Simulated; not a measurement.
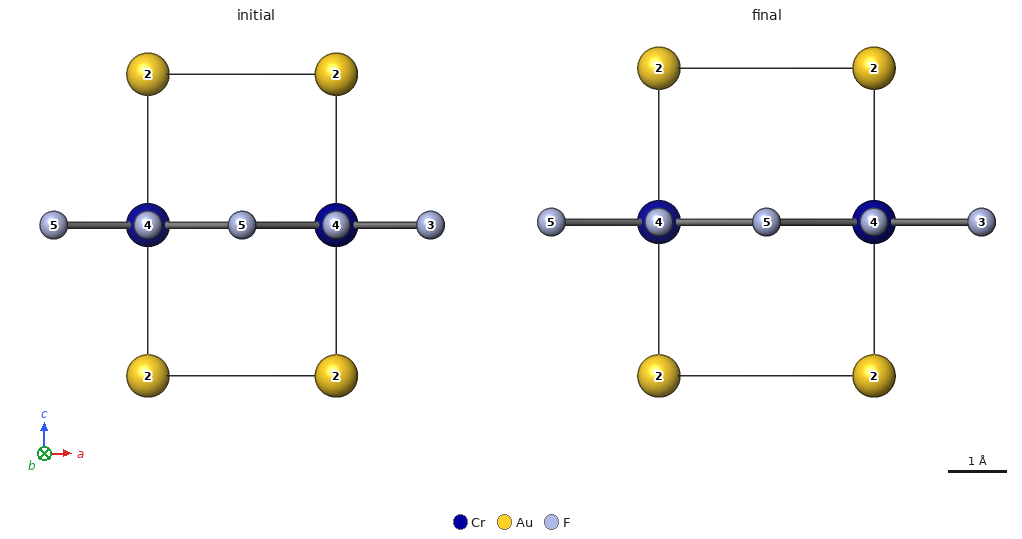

The structure of crystalline CrAuF$_{3}$ (a generated structure, set up in P6/mmm) (coarse preliminary run) before (left) and after (right) a relaxation, at one scale.

The picture is a ball-and-stick view of the cell of the calculation, seen along the b axis.

Level of theory: DFT PBE, scalar-relativistic, plane waves, PAW. Set-up: plane-wave cutoff 420 eV; k-point mesh 6 × 6 × 4; occupations gaussian; smearing width 0.1 eV; collinear spin; cell and atoms relaxed; force threshold 0.04 eV/Å; at most 70 steps.

Summarise the run.

Answer. No atom moves by more than 0.005 Å relative to the cell. The volume changes by +33.0 %, with a = b 3.767 → 4.301 Å (+14.2 %), c 5.224 → 5.329 Å (+2.0 %). Some distances before and after: Cr–F 1.884 → 2.150 Å, Au–Cr 2.612 → 2.665 Å. The space group stays P6/mmm (No. 191). The energy falls by 569 meV per atom in 6 accepted moves (8 points after the start). All forces vanish by symmetry, so only the cell relaxes. Pressure: 42.66 GPa at the start and 0.04 GPa at the end. The SCF was repeated twice at an unchanged geometry on a basis and grid sized afresh for the cell, which shifted the energy by 56.8 meV per atom at most. The run may lie on a higher electronic state than the lowest, so the end point isn't shown to be the ground-state structure.

Run time: the PBE cell relaxation behind this (5 atoms in its input) took 2.6 min (wall time) on one thread of Intel Xeon at 2.7 GHz, with a peak memory of 0.56 GiB. Launch command: `dft run input.yaml --threads 1 --pin off --max-ram 2560MiB --backend cpu --events-out ev --progress --plain --runs-dir out`. The host was shared with other jobs. The program was a development build.
